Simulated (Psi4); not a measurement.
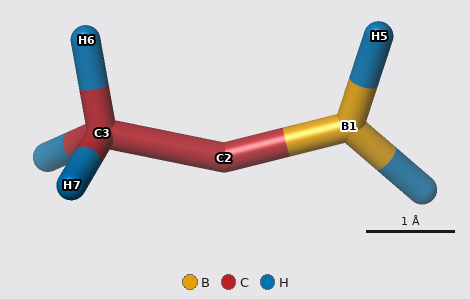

Figure 1. The input geometry (stick view, seen at a tilt; atoms are numbered from 1 in the order of the input). Bond lengths as drawn: B–C 1.47 Å, B–H 1.18 Å, C–C 1.44 Å and C–H 1.10 Å.

## Single-point calculation, with input and output: C$_{2}$H$_{5}$B

System: C$_{2}$H$_{5}$B, multiplicity 3, SMILES B[C]C.
Method: HF/STO-3G, UHF (Psi4 1.11).

The geometry comes from this level: GFN2-xTB.

## The input (c2h5b.py)
```python
import psi4

psi4.set_memory('1600 MB')
psi4.set_num_threads(1)
psi4.core.set_output_file('output.dat', False)

mol = psi4.geometry("""
0 3
B     -0.914510     0.882590    -0.947350
C     -0.207300    -0.217660    -0.286340
C      0.690410    -0.725130     0.716830
H     -1.627420     0.694220    -1.863460
H     -0.781470     1.994140    -0.565440
H      0.887250    -0.003600     1.522990
H      1.651170    -0.979070     0.255000
H      0.301870    -1.645470     1.167750
symmetry c1
no_reorient
no_com
""")

psi4.set_options({
    'basis': 'STO-3G',
    'reference': 'uhf',
    'puream': True,
    'e_convergence': 1e-09,
    'd_convergence': 1e-08,
    'scf_type': 'pk',
    'maxiter': 200,
})

e_tot = psi4.energy("scf", molecule=mol)
print(f'scf energy: {e_tot:.10f} Eh')
```

Launched with:
```bash
python c2h5b.py
```

## Log
```
=> Loading Basis Set <=

    Name: STO-3G
    Role: ORBITAL
    Keyword: BASIS

         ---------------------------------------------------------
                                   SCF
                              UHF Reference
                        1 Threads,   1525 MiB Core
         ---------------------------------------------------------

  ==> Geometry <==

    Molecular point group: c1
    Full point group: C1

    Geometry (in Angstrom), charge = 0, multiplicity = 3:

       Center              X                  Y                   Z               Mass
    ------------   -----------------  -----------------  -----------------  -----------------
         B           -0.914510000000     0.882590000000    -0.947350000000    11.009305360000
         C           -0.207300000000    -0.217660000000    -0.286340000000    12.000000000000
         C            0.690410000000    -0.725130000000     0.716830000000    12.000000000000
         H           -1.627420000000     0.694220000000    -1.863460000000     1.007825032230
         H           -0.781470000000     1.994140000000    -0.565440000000     1.007825032230
         H            0.887250000000    -0.003600000000     1.522990000000     1.007825032230
         H            1.651170000000    -0.979070000000     0.255000000000     1.007825032230
         H            0.301870000000    -1.645470000000     1.167750000000     1.007825032230

  Running in c1 symmetry.

  Rotational constants: A =      2.47411  B =      0.25784  C =      0.24406 [cm^-1]
  Rotational constants: A =  74172.00846  B =   7729.86383  C =   7316.65835 [MHz]
  Nuclear repulsion =   56.276453619193667

  Charge       = 0
  Multiplicity = 3
  Electrons    = 22
  Nalpha       = 12
  Nbeta        = 10

  ==> Algorithm <==

  SCF Algorithm Type is PK.
  DIIS enabled.
  MOM disabled.
  Fractional occupation disabled.
  Guess Type is SAD.
  Energy threshold   = 1.00e-09
  Density threshold  = 1.00e-08
  Integral threshold = 1.00e-12

  ==> Primary Basis <==

  Basis Set: STO-3G
    Blend: STO-3G
    Number of shells: 14
    Number of basis functions: 20
    Number of Cartesian functions: 20
    Spherical Harmonics?: true
    Max angular momentum: 1

  ==> Integral Setup <==

  Using in-core PK algorithm.
   Calculation information:
      Number of atoms:                   8
      Number of AO shells:              14
      Number of primitives:             42
      Number of atomic orbitals:        20
      Number of basis functions:        20

      Integral cutoff                 1.00e-12
      Number of threads:                 1

  Performing in-core PK
  Using 44310 doubles for integral storage.
  We computed 5458 shell quartets total.
  Whereas there are 5565 unique shell quartets.

  ==> DiskJK: Disk-Based J/K Matrices <==

    J tasked:                  Yes
    K tasked:                  Yes
    wK tasked:                  No
    Memory [MiB]:             1144
    Schwarz Cutoff:          1E-12

  Minimum eigenvalue in the overlap matrix is 2.0865779958E-01.
  Reciprocal condition number of the overlap matrix is 8.9219314996E-02.
    Using symmetric orthogonalization.

  ==> Pre-Iterations <==

  SCF Guess: Superposition of Atomic Densities via on-the-fly atomic UHF (no occupation information).

   -------------------------
    Irrep   Nso     Nmo
   -------------------------
     A         20      20
   -------------------------
    Total      20      20
   -------------------------

  ==> Iterations <==

                        Total Energy        Delta E     RMS |[F,P]|

   @UHF iter SAD:   -99.23810914420258   -9.92381e+01   0.00000e+00
   @UHF iter   1:  -101.93889815587734   -2.70079e+00   8.46217e-03 ADIIS/DIIS
   @UHF iter   2:  -101.97427294854366   -3.53748e-02   3.38148e-03 ADIIS/DIIS
   @UHF iter   3:  -101.98208547797262   -7.81253e-03   1.56603e-03 ADIIS/DIIS
   @UHF iter   4:  -101.98427912012872   -2.19364e-03   7.13835e-04 ADIIS/DIIS
   @UHF iter   5:  -101.98485933399786   -5.80214e-04   1.70311e-04 ADIIS/DIIS
   @UHF iter   6:  -101.98489354673978   -3.42127e-05   4.91331e-05 DIIS
   @UHF iter   7:  -101.98489529433070   -1.74759e-06   2.24398e-05 DIIS
   @UHF iter   8:  -101.98489569027778   -3.95947e-07   7.01501e-06 DIIS
   @UHF iter   9:  -101.98489572832375   -3.80460e-08   1.67899e-06 DIIS
   @UHF iter  10:  -101.98489573059476   -2.27101e-09   6.63696e-07 DIIS
   @UHF iter  11:  -101.98489573093458   -3.39824e-10   2.44017e-07 DIIS
   @UHF iter  12:  -101.98489573098453   -4.99512e-11   6.28565e-08 DIIS
   @UHF iter  13:  -101.98489573098760   -3.06954e-12   2.13714e-08 DIIS
   @UHF iter  14:  -101.98489573098797   -3.69482e-13   5.05042e-09 DIIS
  Energy and wave function converged.

  ==> Post-Iterations <==

   @Spin Contamination Metric:   1.977748037E-02
   @S^2 Expected:                2.000000000E+00
   @S^2 Observed:                2.019777480E+00
   @S   Expected:                1.000000000E+00
   @S   Observed:                1.000000000E+00

    Orbital Energies [Eh]
    ---------------------

    Alpha Occupied:

       1A    -11.054916     2A    -10.983642     3A     -7.390652
       4A     -1.010767     5A     -0.813441     6A     -0.619731
       7A     -0.570610     8A     -0.565249     9A     -0.495131
      10A     -0.462546    11A     -0.329281    12A     -0.302298

    Alpha Virtual:

      13A      0.297684    14A      0.615395    15A      0.687879
      16A      0.703657    17A      0.723961    18A      0.747285
      19A      0.846758    20A      1.010359

    Beta Occupied:

       1A    -11.060818     2A    -10.935036     3A     -7.390853
       4A     -0.954780     5A     -0.703521     6A     -0.573805
       7A     -0.536416     8A     -0.534631     9A     -0.454527
      10A     -0.438758

    Beta Virtual:

      11A      0.185736    12A      0.322855    13A      0.451622
      14A      0.680306    15A      0.703119    16A      0.726826
      17A      0.730558    18A      0.763705    19A      0.892491
      20A      1.062018

    Final Occupation by Irrep:
              A
    DOCC [    10 ]
    SOCC [     2 ]
    NA   [    12 ]
    NB   [    10 ]

  @UHF Final Energy:  -101.98489573098797

   => Energetics <=

    Nuclear Repulsion Energy =             56.2764536191936671
    One-Electron Energy =                -248.3412918216461662
    Two-Electron Energy =                  90.0799424714645340
    Total Energy =                       -101.9848957309879722

  UHF NO Occupations:
  HONO-2 :   10  A 1.9933752
  HONO-1 :   11  A 1.0000000
  HONO-0 :   12  A 1.0000000
  LUNO+0 :   13  A 0.0066248
  LUNO+1 :   14  A 0.0013841
  LUNO+2 :   15  A 0.0008007
  LUNO+3 :   16  A 0.0007182

Computation Completed

Properties will be evaluated at   0.000000,   0.000000,   0.000000 [a0]

Properties computed using the SCF density matrix

 Multipole Moments:

 ------------------------------------------------------------------------------------
     Multipole            Electronic (a.u.)      Nuclear  (a.u.)        Total (a.u.)
 ------------------------------------------------------------------------------------

 L = 1.  Multiply by 2.5417464519 to convert [e a0] to [Debye]
 Dipole X            :          2.6116150           -2.3479658            0.2636491
 Dipole Y            :          1.9721890           -2.2366232           -0.2644342
 Dipole Z            :          3.3501560           -3.0934250            0.2567310
 Magnitude           :                                                    0.4531524

 ------------------------------------------------------------------------------------

	total time  =          1 seconds =       0.02 minutes
```

## Standard output
```
scf energy: -101.9848957310 Eh
```

## Key numbers

```csv
quantity,value
outcome,converged
total energy,−101.984896 hartree
basis functions,20
⟨S²⟩,2.020
dipole moment,1.15 D
hardware,"1 thread of AMD EPYC (Zen 3), 16 GiB of memory available, shared host"
wall time,3.9 s
peak memory,0.17 GiB
```
